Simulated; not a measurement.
**Ir: single-point calculation**

System: Ir (R-3m, 2 atoms in the cell).
Method: DFT, PBE, all-electron PAW with datasets made for the crystal, scalar-relativistic.

It belongs to a series of runs on one base structure; here: atom 1 (Ir) moved by [0.046188, 0.046188, 0.046188] Å, crystal datasets.

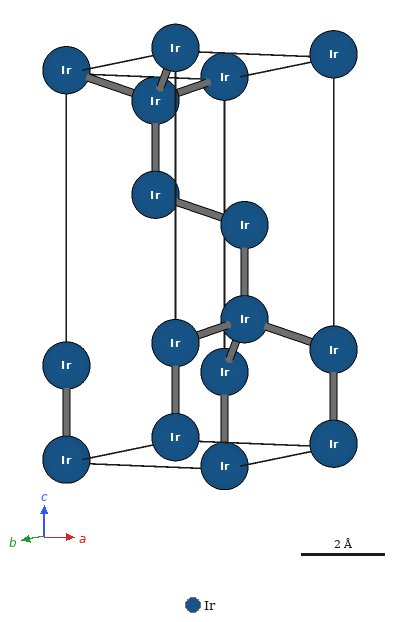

*The structure as given in the input (ball-and-stick view of the cell 3 times as large as that of the calculation, set on its symmetry axes, seen at an oblique angle). An atom can appear more than once, as a periodic image.*

Near neighbours in the periodic cell (some may lie outside the picture): Ir has 4 Ir at 2.33 to 2.44 Å.

Input file:
```yaml
crystal:
  lattice:
    - [0.0, 2.7838723031, 2.7838723031]
    - [2.7838723031, 0.0, 2.7838723031]
    - [2.7838723031, 2.7838723031, 0.0]
  atoms:
    - { symbol: Ir, position: [0.0082956391, 0.0082956391, 0.0082956391] }
    - { symbol: Ir, position: [0.25, 0.25, 0.25] }
kpoints:
  mp_grid: { grid: [12, 12, 12] }
scf:
  occupations: { method: fermi_dirac, width: 0.05 }
hamiltonian:
  xc: pbe
  pseudopotentials: { kind: all_electron, datasets: crystal }
output:
  forces: true
  stress: true
  eigenvalues: true
  efg: { contact_densities: true }
```

Hardware: 1 thread of Arm Neoverse V2, 24 GiB of memory available, shared host.

Launched with:
```bash
dft run input.yaml --threads 1 --pin off --max-ram 2048MiB --backend cpu --events-out ev --progress --plain --runs-dir out
```

Log:
```
hamiltonian.pseudopotentials.datasets: crystal makes datasets for this crystal and solves the spheres of its atoms anew in each pass: cutoff 380.0 eV, the density's 1520.0 eV; recipe 1fa841c4c3c5.33, for an error of 0.50 meV an atom under PBE, 1.0 meV for the cell; an energy difference from a run of another recipe may be off by several times the error for the cell, under r2SCAN by more, where some 0.1 meV an atom stays at smaller errors; Ir in spheres of 1.164 Å, 17 of its electrons in bands, 14 on its site; only band paths and densities of states list, in semicore columns, the levels of the semicore shells that are solved separately: 4f of Ir
Ir: output.efg is read without spin–orbit coupling, which moves field gradients at and beside such atoms by some per cent and up to a factor of two; PAW files take it under magnetization.noncollinear and magnetization.spin_orbit
Engine: dft, aarch64-unknown-linux-gnu
Pseudopotentials: kind: all_electron
Pseudopotential: Ir, paw, valence charge 31, recommended cutoff 380 eV (normal), crystal/all_electron/pbe/scalar/gaussian/Ir, Koelling and Harmon's equation, gaussian nucleus
Functional definition: PBE
  parameter kappa = 0.804
  parameter beta = 0.06672455060314922
  exchange = pbe_x(kappa = kappa, mu = beta*pi^2/3)
  correlation = pbe_c(beta = beta)
Error: memory limit exceeded: the `scf loop` phase needs 2.25 GiB against the run's memory maximum of 2.00 GiB; largest carriers: site augmentations 1.82 GiB, unmodelled-tail allowance 0.28 GiB, ion tables 0.06 GiB, wavefunctions 0.04 GiB, density mixer 0.02 GiB; this run sums exchange and correlation above basis.xc_grid: 1 (its plan line states the level, which a resume's fixed deck keeps): xc box scratch, where this phase holds it, is freed by typing basis.xc_grid: 1 where that is served, the dense box, on which forces and the stress change with where the atoms sit on the grid; above 1 it holds sets of fields, each of the dense FFT grid's size, one where xc_sum_sets_ram_shed is told, and more where that grid is small for the threads, which a lower --threads can ease, or where more sets divide its points along the first axis more evenly among the threads; basis.xc_grid: 2 can take less where it holds more than four sets; beside a kernel that the sum folds it holds no such fields, which stand under nonlocal-correlation fold; on files that bring a core charge a lower level frees more under converged xc re-evaluation or converged xc re-evaluation excess, where this phase holds it, and far more under ion tables or, behind the SCF, source scf tables, which hold that charge on the exchange–correlation grid, the cube of the level in points for each point of the dense grid (where the key is left out runs that use forces, runs that use the stress, dielectric runs by a finite field, finite-displacement phonons, runs of phonons.displacement_patterns under a GGA or a meta-GGA, phonons by method: dfpt, dielectric runs by the response, runs on support functions, runs on PAW files under a meta-GGA or a hybrid on one, runs at kind: all_electron or under a hybrid on a GGA, runs under a text's formulas of a gradient, and runs on PAW files that evaluate rPW86 or Becke's exchange or LYP's correlation can take a finer level, which can go by the root key accuracy; a number is taken as typed; a frozen pass over a finer state takes that state's level too); a lower level also moves a phonon response's frequencies, a U that a linear-response series measures and a field's Born charges, by the response (dielectric, § Limitations, in the input reference) or by a finite field; with basis.ecutrho_ratio left out a phonons.method: dfpt run under a GGA can take a denser grid at level 1, and more memory; under checkpoint.post_process_only, output.atomic_orbital_hamiltonian's pass stands at its saved state's level: that level is lowered only in the run that saves the state, and a lower --threads takes less chiefly on a dense grid that is small for the threads; wavefunction blocks cannot be spilled: a run that solves its atoms' spheres anew in each pass reads every wavefunction block at once
with nothing else changed it takes a maximum of at least 2.25 GiB, with nothing to spare, and 2.48 GiB leaves up to a tenth: --max-ram 2.48GiB where that set the maximum, else more of the term that did, and with no share typed, where 2.48 GiB is over 0.88 of the host's memory or its container's limit, a share of 0.88 or more that holds the maximum too (--max-ram-frac F), where one does; The budget is ten elevenths of this run's memory maximum, which was set by `override`, `--max-ram`. Only more of that lifts it, as far as the next of its terms, where there is one: `probe`, the memory found free on the host or within its container's limit (plus what this process already holds); `hard-limit-fraction`, `--max-ram-frac`'s share of the host's memory or its container's limit, at most the whole. Or run on fewer --threads (every phase holds memory for each worker), or reduce the deck (k-points, bands, cutoff, basis.xc_grid; a resume cannot: its deck is fixed); --dry-run prints the memory plan (there is none under scf.eigensolver.kind: dense, nor of a phonons: deck that is refused for the q-mesh of its integrals; under relax.cell it leaves out what runs after the relaxation; the manual's page Python interface lists what else it leaves out, under The engine at run.memory_plan())
```

Outcome:

| quantity | value |
| --- | --- |
| outcome | refused by the program |
| space group (tolerance 0.01 Å) | R-3m (166) |

Diagnosis:

The program refused the input: “memory limit exceeded: the `scf loop` phase needs 2.25 GiB against the run's memory maximum of 2.00 GiB; largest carriers: site augmentations 1.82 GiB, unmodelled-tail allowance 0.28 GiB, ion tables 0.06 GiB, wavefunctions 0.04 GiB, density mixer 0.02 GiB …”

Timing: the run behind this (2 atoms in its input) lasted 0.44 s of wall time on one thread of Arm Neoverse V2. The machine was shared, so the time is rough. The program was a development build.
